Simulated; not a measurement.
**Single-point calculation, with input and output: CmSe**

The run: single-point calculation of CmSe (Pm-3m, 2 atoms in the cell). Method and program: DFT r2SCAN, scalar-relativistic, plane waves, PAW, spin-polarised.

The structure was built on a prototype by a generator; it need not be a known phase. It belongs to a series of runs on one base structure; here: volume × 1.040. Figures and captions count atoms from 1; the log counts them from 0 in places.

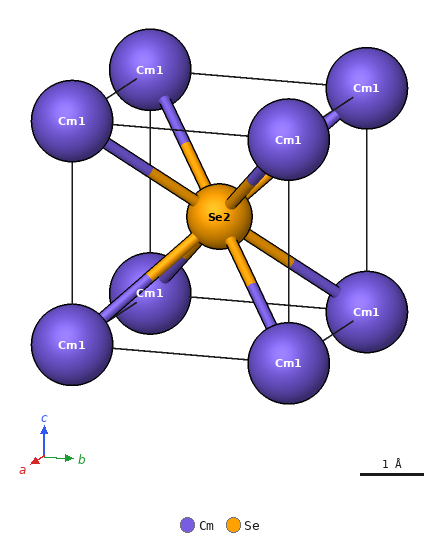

**Figure 1.** The structure (ball-and-stick view of the cell of the calculation, seen slightly off an axis; atoms are numbered from 1 in the order of the input).

Input file
```yaml
crystal:
  lattice:
    - [3.6689952045, 0.0, 0.0]
    - [0.0, 3.6689952045, 0.0]
    - [0.0, 0.0, 3.6689952045]
  atoms:
    - { symbol: Cm, position: [0.0, 0.0, 0.0], spin: 8.0 }
    - { symbol: Se, position: [0.5, 0.5, 0.5] }
basis:
  ecutwfc: 500
  ecutrho_ratio: 4
kpoints:
  mp_grid: { grid: [10, 10, 10] }
hamiltonian:
  xc: r2scan
scf:
  occupations: { method: gaussian, width: 0.05 }
output:
  forces: true
  stress: true
  eigenvalues: true
  populations: true
  write_density: true
  write_potential: true
  elf: true
  volumetric_format: npy
magnetization:
  spin_polarized: true
```

Run on 2 threads of AMD EPYC (Zen 5), 192 GiB of memory available, shared host.

Command:
```bash
dft run input.yaml --threads 2 --pin off --max-ram 3072MiB --backend cpu --events-out ev --progress --plain --runs-dir out
```

Log
```
Cm: projections on atomic orbitals take those of the free atom [Xe 4f14 5d10] 5f7 6s2 6p6 6d1 7s2, of charge +0.00 (hamiltonian.pseudopotentials.projection_atoms); the dataset's partial waves leave at most 1.5e-4 of an orbital's norm unspanned inside its sphere
Engine: dft, x86_64-unknown-linux-gnu
Pseudopotentials: kind: paw
Pseudopotential: Cm, paw, valence charge 18, recommended cutoff 500 eV (meta_gga), Cm.paw
Pseudopotential: Se, paw, valence charge 16, recommended cutoff 500 eV (meta_gga), Se.paw
Functional definition: r2SCAN
  parameter k0 = 0.174
  parameter k1 = 0.065
  parameter a1 = 4.9479
  exchange = r2scan_x(k0 = k0, k1 = k1, a1 = a1)
  correlation = r2scan_c
Crystal: 2 atoms, lattice volume = 49.390 Å³
Basis set: ecut = 500 eV, 1237 PW (Γ), exchange–correlation on 108×108×108 points (64 copies of the dense FFT grid, shifted against one another)
Bands: 26, of which v1, the nominal top of the filled ones, is band 17 counted from 1 (16 counted from 0)
Symmetry: 48 space group operations
Space group: Pm-3m (ITA 221), of the structure as read, at distance tolerance 3.7e-5 Å
Magnetic group: BNS 221.92 (UNI 1594), of the structure as read, at distance tolerance 3.7e-5 Å
k-points: 56 of 1000
Non-local potential: Cm, projectors of the file, l = 0: 3, l = 1: 2, l = 2: 2, l = 3: 3
Non-local potential: Se, projectors of the file, l = 0: 2, l = 1: 2, l = 2: 3, l = 3: 1
PAW form: soft (Blöchl's): semilocal exchange-correlation on the pseudo side does not see the compensation charge
PAW frozen core: Cm, regenerated for the run's functional (the file was generated under x = pbe(κ = 0.804, μ = 0.2195149727645171), c = pbe(β = 0.06672455060314922))
PAW frozen core: Se, regenerated for the run's functional (the file was generated under x = pbe(κ = 0.804, μ = 0.2195149727645171), c = pbe(β = 0.06672455060314922))
PAW one-centre angular grid: Cm, 2702 points (default); XC on 160 Gauss nodes
PAW one-centre angular grid: Se, 590 points (default); XC on 160 Gauss nodes
Initial density: superposition of atomic densities (chi_scale 0.1, normalization cell, long waves kept (reshape's long-wave potential 0.00 eV rms))
Starting moments: Σ|m| = 8 μB on 1 of 2 sites
Initial wavefunctions: pseudopotential atomic-orbital guess
Functional: x = r2scan, c = r2scan; τ floored in thin density (d = 2e-4 eV/Å³)
SCF iter   1: F=—  HF=-21682.305926 eV  |F-HF|=—  |Δ(HF+E_count)|=         —  Δρ=4.67e-2 (↑4.67e-2 ↓3.29e-2)  dr2=6.11e0  dr2_τ=1.95e-2  dr2_m=6.71e-2  M=7.600 μB ∫|m|=7.712 μB  β_m=1.00  ethr=3.10e-3  ⟨swp⟩=5.9  Hψ=10629  notcnv=0
Mixer restart at iter 1: flushing history
preconditioner: auto → Kerker (q_TF=auto, 2.564 Å⁻¹)  [metal: Δε(μ)=0.016 eV  Ē_g=10.261 eV  σ=0.050 eV  W_gap=0.18  n_scr=18 (ndim 8)  ℏωp=23.0 eV  f_vac=0.000  D(μ)=1.66/eV (n_scr^D=18)]
spin=Collinear: Kerker preconditioning applied to the charge; magnetization (m = ρ↑ − ρ↓) channel mixes plain (no charge-response kernel on spin).
SCF iter   2: F=—  HF=-21681.621088 eV  |F-HF|=—  |Δ(HF+E_count)|=   6.85e-1  Δρ=2.63e-2 (↑2.57e-2 ↓2.63e-2)  dr2=2.72e0  dr2_τ=3.18e-3  dr2_m=1.79e-3  M=7.648 μB ∫|m|=7.748 μB  β_m=1.00  ethr=3.10e-3  ⟨swp⟩=2.1  Hψ=5579  notcnv=0  defer=253  κ⁻¹=1.0e0(r=1)
SCF iter   3: F=—  HF=-21680.915608 eV  |F-HF|=—  |Δ(HF+E_count)|=   7.05e-1  Δρ=1.06e-2 (↑1.06e-2 ↓9.75e-3)  dr2=2.24e-1  dr2_τ=1.26e-3  dr2_m=3.53e-3  M=7.735 μB ∫|m|=7.800 μB  β_m=1.00  ethr=3.10e-3  ⟨swp⟩=2.8  Hψ=5870  notcnv=0  defer=247  κ⁻¹=3.1e-2(r=2)
SCF iter   4: F=—  HF=-21680.812743 eV  |F-HF|=—  |Δ(HF+E_count)|=   1.03e-1  Δρ=7.85e-3 (↑6.36e-3 ↓7.85e-3)  dr2=5.37e-2  dr2_τ=3.49e-4  dr2_m=8.05e-4  M=7.753 μB ∫|m|=7.820 μB  β_m=1.00  ethr=6.59e-4  ⟨swp⟩=2.8  Hψ=5673  notcnv=0  defer=245  κ⁻¹=5.3e-3(r=3)
SCF iter   5: F=—  HF=-21680.839033 eV  |F-HF|=—  |Δ(HF+E_count)|=   2.63e-2  Δρ=4.54e-3 (↑3.10e-3 ↓4.54e-3)  dr2=1.42e-2  dr2_τ=8.88e-5  dr2_m=8.38e-4  M=7.791 μB ∫|m|=7.869 μB  β_m=1.00  ethr=1.58e-4  ⟨swp⟩=2.4  Hψ=5768  notcnv=0  defer=245  κ⁻¹=1.3e-3(r=4)
SCF iter   6: F=—  HF=-21680.883645 eV  |F-HF|=—  |Δ(HF+E_count)|=   4.46e-2  Δρ=1.77e-3 (↑1.77e-3 ↓1.03e-3)  dr2=3.25e-3  dr2_τ=3.40e-5  dr2_m=1.36e-4  M=7.842 μB ∫|m|=7.929 μB  β_m=1.00  ethr=4.18e-5  ⟨swp⟩=2.8  Hψ=5631  notcnv=0  defer=245  κ⁻¹=1.4e-4(r=5)
SCF iter   7: F=—  HF=-21680.891281 eV  |F-HF|=—  |Δ(HF+E_count)|=   7.64e-3  Δρ=1.17e-3 (↑1.17e-3 ↓1.08e-3)  dr2=2.18e-3  dr2_τ=2.02e-5  dr2_m=5.60e-5  M=7.868 μB ∫|m|=7.956 μB  β_m=1.00  ethr=9.55e-6  ⟨swp⟩=2.1  Hψ=4998  notcnv=0  defer=245  κ⁻¹=4.6e-5(r=6)
SCF iter   8: F=—  HF=-21680.894386 eV  |F-HF|=—  |Δ(HF+E_count)|=   3.11e-3  Δρ=8.09e-4 (↑8.09e-4 ↓6.49e-4)  dr2=8.15e-4  dr2_τ=6.17e-6  dr2_m=1.40e-5  M=7.894 μB ∫|m|=7.986 μB  β_m=1.00  ethr=6.42e-6  ⟨swp⟩=2.0  Hψ=5295  notcnv=0  defer=245  κ⁻¹=2.2e-5(r=7)
SCF iter   9: F=—  HF=-21680.894897 eV  |F-HF|=—  |Δ(HF+E_count)|=         —  Δρ=4.70e-4 (↑4.70e-4 ↓3.78e-4)  dr2=1.92e-4  dr2_τ=3.72e-6  dr2_m=3.97e-5  M=7.912 μB ∫|m|=8.010 μB  β_m=1.00  ethr=2.40e-6  ⟨swp⟩=2.0  Hψ=5954  notcnv=0  defer=245
Mixer restart at iter 9: flushing history
SCF iter  10: F=—  HF=-21680.895015 eV  |F-HF|=—  |Δ(HF+E_count)|=   1.18e-4  Δρ=4.23e-4 (↑4.23e-4 ↓3.05e-4)  dr2=2.40e-4  dr2_τ=1.53e-6  dr2_m=8.68e-6  M=7.908 μB ∫|m|=8.004 μB  β_m=1.00  ethr=5.64e-7  ⟨swp⟩=2.4  Hψ=4972  notcnv=0  defer=245  κ⁻¹=1.0e0(r=1)
SCF iter  11: F=—  HF=-21680.895060 eV  |F-HF|=—  |Δ(HF+E_count)|=   4.47e-5  Δρ=3.98e-4 (↑3.98e-4 ↓3.01e-4)  dr2=2.30e-4  dr2_τ=1.23e-6  dr2_m=5.58e-6  M=7.907 μB ∫|m|=8.003 μB  β_m=1.00  ethr=5.64e-7  ⟨swp⟩=1.0  Hψ=2912  notcnv=0  defer=245  κ⁻¹=1.1e-2(r=2)
SCF iter  12: F=—  HF=-21680.895315 eV  |F-HF|=—  |Δ(HF+E_count)|=   2.55e-4  Δρ=1.03e-4 (↑1.03e-4 ↓8.32e-5)  dr2=1.87e-5  dr2_τ=3.29e-7  dr2_m=1.25e-6  M=7.904 μB ∫|m|=7.997 μB  β_m=1.00  ethr=5.64e-7  ⟨swp⟩=2.2  Hψ=4451  notcnv=0  defer=245  κ⁻¹=4.5e-4(r=3)
SCF iter  13: F=—  HF=-21680.895307 eV  |F-HF|=—  |Δ(HF+E_count)|=   8.33e-6  Δρ=4.56e-5 (↑3.64e-5 ↓4.56e-5)  dr2=2.28e-6  dr2_τ=3.35e-8  dr2_m=9.11e-8  M=7.903 μB ∫|m|=7.996 μB  β_m=1.00  ethr=5.51e-8  ⟨swp⟩=2.0  Hψ=4440  notcnv=0  defer=245  κ⁻¹=3.4e-4(r=4)
SCF iter  14: F=—  HF=-21680.895317 eV  |F-HF|=—  |Δ(HF+E_count)|=   9.79e-6  Δρ=2.50e-5 (↑2.44e-5 ↓2.50e-5)  dr2=7.45e-7  dr2_τ=8.60e-9  dr2_m=1.31e-8  M=7.903 μB ∫|m|=7.996 μB  β_m=1.00  ethr=6.72e-9  ⟨swp⟩=2.0  Hψ=4307  notcnv=0  defer=245  κ⁻¹=2.8e-4(r=5)
SCF iter  15: F=—  HF=-21680.895320 eV  |F-HF|=—  |Δ(HF+E_count)|=   3.32e-6  Δρ=9.85e-6 (↑9.85e-6 ↓7.71e-6)  dr2=6.20e-8  dr2_τ=8.52e-10  dr2_m=9.73e-9  M=7.903 μB ∫|m|=7.996 μB  β_m=1.00  ethr=2.19e-9  ⟨swp⟩=2.4  Hψ=4918  notcnv=0  defer=245  κ⁻¹=9.8e-5(r=6)
SCF iter  16: F=—  HF=-21680.895320 eV  |F-HF|=—  |Δ(HF+E_count)|=   2.49e-7  Δρ=6.35e-6 (↑6.35e-6 ↓4.53e-6)  dr2=3.47e-8  dr2_τ=4.53e-10  dr2_m=2.05e-9  M=7.903 μB ∫|m|=7.996 μB  β_m=1.00  ethr=1.82e-10  ⟨swp⟩=2.0  Hψ=4471  notcnv=0  defer=245  κ⁻¹=5.4e-5(r=7)
SCF iter  17: F=-21680.895320 eV  HF=-21680.895320 eV  |F-HF|=1.40e-8  |Δ(HF+E_count)|=   1.54e-7  Δρ=4.45e-6 (↑4.41e-6 ↓4.45e-6)  dr2=4.66e-8  dr2_τ=2.61e-10  dr2_m=1.05e-10  M=7.903 μB ∫|m|=7.997 μB  ethr=1.02e-10  ⟨swp⟩=9.9  Hψ=17894  notcnv=0
SCF 1 converged in 17 iterations: F = -21680.895320 eV  dr2 = 4.66e-8
  greatest PAW one-centre occupation: 1.000 electrons in one spin orbital (limit 2), on the Se atom at site 1 (counted from 0), in its partial waves of l = 2
```

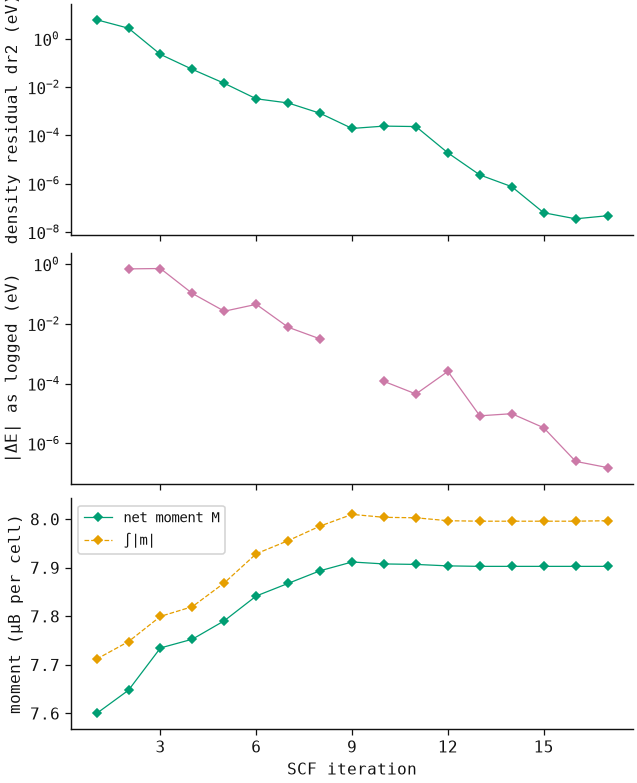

**Figure 2.** Convergence of the self-consistent field: density residual dr2, size of the energy change and magnetic moment against the SCF iteration. The residual falls almost steadily, with no more than small rises. The net moment goes from 7.6 to 7.9 μB per cell.

```
this state was not tested for a lower state beside it, because the mixer in use, unlike msr1, does not test its closes by its own steps (another_mixer; see scf.mixing.algorithm and scf.lower_state_search)
SCF converged after 17 iterations
Magnetization: 7.9030 μB (20.9515 up, 13.0485 down)
Absolute magnetization: 7.9920 μB (∫|ρ↑−ρ↓|, with the PAW one-centre terms)
Spin contamination: 0.0254 ħ² per cell (⟨S²⟩ above its minimum at these occupations)
Per-site moments (μB) at R_I (Å): [(7.295544813562122, 1.310695259552366), (-0.020590195720147163, 1.310695259552366)]
Free energy (F): -21680.895320 eV
Harris-Foulkes:  -21680.895320 eV  (|F-HF|=1.40e-8)
Internal energy: -21680.894492 eV  (E = F + TS)
E sigma→0 (E₀):  -21680.894906 eV
Entropy (-TS):   -0.000828 eV (-0.414 meV/atom)
Fermi energy:    15.174962 eV
--- Per-component energies (eV) ---
  E_band       = -305.986468
  E_kinetic    = 476.087182
  E_local      = -3794.051779  (includes V_loc(G=0)·N_el)
  E_nonlocal   = 184.616951
  E_hartree    = 1700.298959
  E_xc         = -265.294167
  E_vxc        = -316.522628  (∫ρ·V_xc dr)
  E_paw        = -15845.866407  (= ΣΔE_a)
  E_vpaw       = -274.406568  (= ΣTr[D̂ρ^β])
  E_aug_tail   = -0.000218  (compensation charges beyond the density's cutoff)
  E_vtau       = 17.693464  (kinetic-family band-sum trace: ∫τ·v_τ [+ j·A + Jᵃ·Aᵃ] dr)
  E_ewald      = -4135.728912
  E_core_change = -0.956102  (= ΣΔE_core)
  E_smearing   = -0.000828  (= −TS)
  E_closure    = -0.000000  (closes the sum)
  Σ components = -21680.895320   (vs F -21680.895320, Δ=0.00e0)
--- Forces (eV/Å), atoms counted from 1 ---
  atom   1  Cm     0.00000000     0.00000000     0.00000000
  atom   2  Se    -0.00000000    -0.00000000     0.00000000
  max |Σ_I F_I| component: 2.14e-31 eV/Å
--- Stress (GPa, compression-positive) ---
       -2.853350       0.000000       0.000000
        0.000000      -2.853350       0.000000
        0.000000       0.000000      -2.853350
  P = ⅓ Tr σ = -2.8534 GPa (-28.534 kbar)
--- Band table (eV; the first three rows and the last of 112) ---
  k-point 0 ↑: bands = ["-39.4842", "-34.2157", "-34.2157", "-34.2157", "-34.2120", "-34.2120", "-8.5970", "-8.5970", "-8.5970", "-0.2043", "10.2632", "10.2632", "10.2632", "10.4259", "10.4259", "10.4259", "10.5829", "12.7492", "12.7492", "13.0026", "13.0026", "13.0026", "14.5218", "18.6991", "18.6991", "18.6991"]
  k-point 1 ↑: bands = ["-39.4829", "-34.2157", "-34.2157", "-34.2157", "-34.2120", "-34.2119", "-8.6557", "-8.5922", "-8.5922", "-0.1081", "10.1575", "10.2819", "10.2819", "10.4121", "10.4333", "10.4333", "10.5776", "11.7308", "12.8236", "12.8899", "12.8899", "13.5617", "15.4156", "18.7518", "18.7877", "18.7877"]
  k-point 2 ↑: bands = ["-39.4794", "-34.2158", "-34.2158", "-34.2157", "-34.2120", "-34.2116", "-8.8049", "-8.5794", "-8.5794", "0.1509", "9.6724", "10.3353", "10.3353", "10.3784", "10.4558", "10.4558", "10.5640", "10.7684", "12.5975", "12.5975", "13.0259", "14.5533", "16.8063", "18.8949", "19.0453", "19.0453"]
  k-point 55 ↓: bands = ["-34.7414", "-34.2228", "-34.2228", "-34.2228", "-34.2186", "-34.2186", "-5.6856", "-5.6856", "-5.6856", "1.4070", "9.2728", "9.2728", "9.2728", "15.8995", "15.8995", "15.8995", "16.0559", "16.1501", "16.1501", "16.1501", "20.6065", "20.6065", "20.6065", "22.6648", "22.6648", "22.6648"]
--- Löwdin populations: 2 sites ---
  site symbol       q [e]    m [muB]
     0     Cm     17.7501     7.9619
     1     Se     16.2019    -0.0762
  spilling = 0.001413 (of n_electrons = 34.000000)
```

File populations.tsv
```
# site	symbol	l	j	q_up	q_dn
# orbitals = lowdin
# n_electrons = 34.000000
# spilling = 0.001413
# projection_atom_Cm: [Xe 4f14 5d10] 5f7 6s2 6p6 6d1 7s2
0	Cm	0_6S	-	0.982510	0.982633
0	Cm	0_7S	-	0.279573	0.181516
0	Cm	1_6P	-	2.986892	2.974254
0	Cm	2_6D	-	1.625502	0.663242
0	Cm	3_5F	-	6.981485	0.092462
1	Se	0_4S	-	0.840777	0.835620
1	Se	1_4P	-	2.222145	2.303517
1	Se	2_3D	-	4.999932	4.999900
```

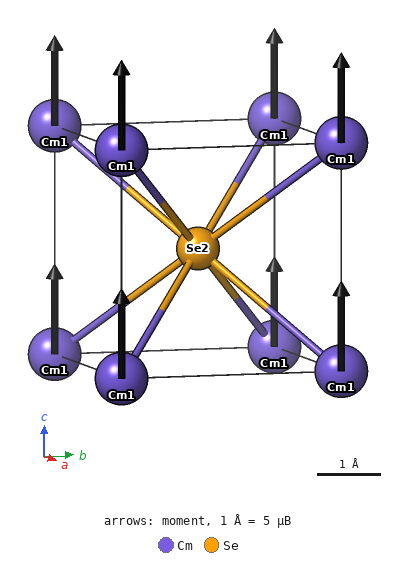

**Figure 3.** Magnetic moments of the sites as black arrows (ball-and-stick view of the cell of the calculation, seen slightly off an axis; atoms are numbered from 1 in the order of the input); small moments hardly show. The run is collinear, so the axis drawn is arbitrary. Site moments: Cm1 (7.30 μB). They are counted near the atoms and needn't add up to the moment of the cell.

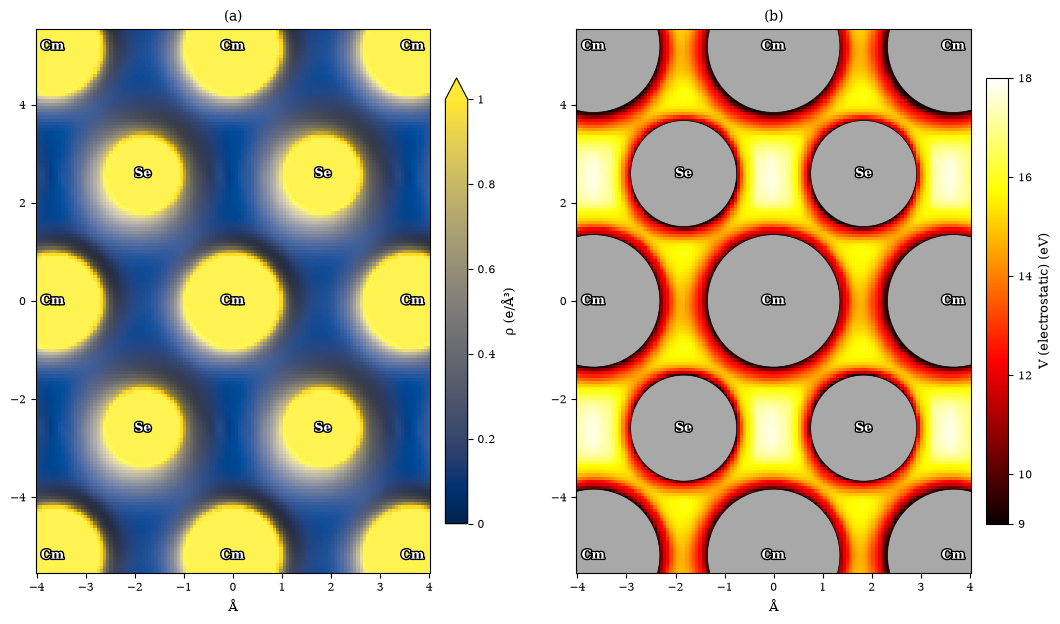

**Figure 4.** (a) valence electron density; (b) electrostatic potential (local pseudopotential plus Hartree) felt by an electron on the (011) plane of the conventional cell. Grey discs, where drawn, cover atomic cores. The section cuts through Cm and Se sites. Cm–Se (3.18 Å): ρ is about 0.17 e/Å³ halfway. Away from the nuclei the density in this plane falls to 0.08 e/Å³ at its lowest. Outside the cores the potential energy rises away from the atoms and is highest about 1.8 Å from the nearest atoms; outside the discs it spans about 8 eV, and its zero is arbitrary. Core electrons are frozen (PAW), so the fields are smoothed inside the atomic spheres.

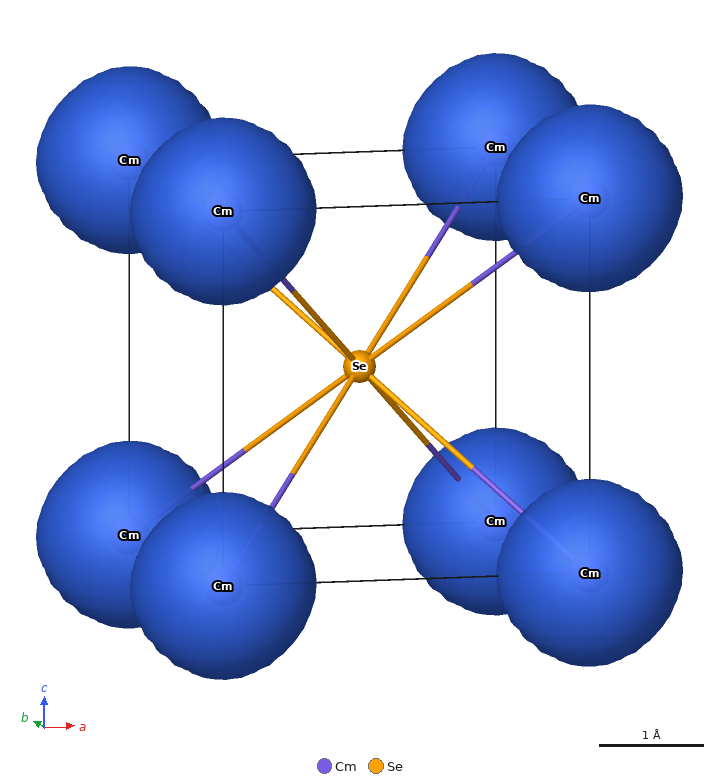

**Figure 5.** Isosurfaces of the spin density at +0.5 (blue) and −0.5 e/Å³ (red), seen slightly off an axis. Sticks mark near contacts. The outline is the cell set on symmetry axes. The cell of the calculation (2 atoms) carries 7.9 μB net. Only one sign reaches the isovalue.

Results in brief

```tsv
quantity	value
outcome	converged
space group (tolerance 0.01 Å)	Pm-3m (221)
electrons treated	34
free energy	−21680.8953 eV
Fermi energy	15.175 eV
gap on the k-point mesh	none (metallic)
net moment of the cell	7.90 μB
integrated absolute moment	7.99 μB
pressure	−2.85 GPa
largest force (length of the vector)	under 0.001 eV/Å
wall time	8.4 s (CPU time 16 s)
peak memory	0.59 GiB
```

Notes

The electronic state found may not be the lowest one. The program warns: the state was not tested for a lower one. Spin–orbit coupling is left out, which matters for Cm.
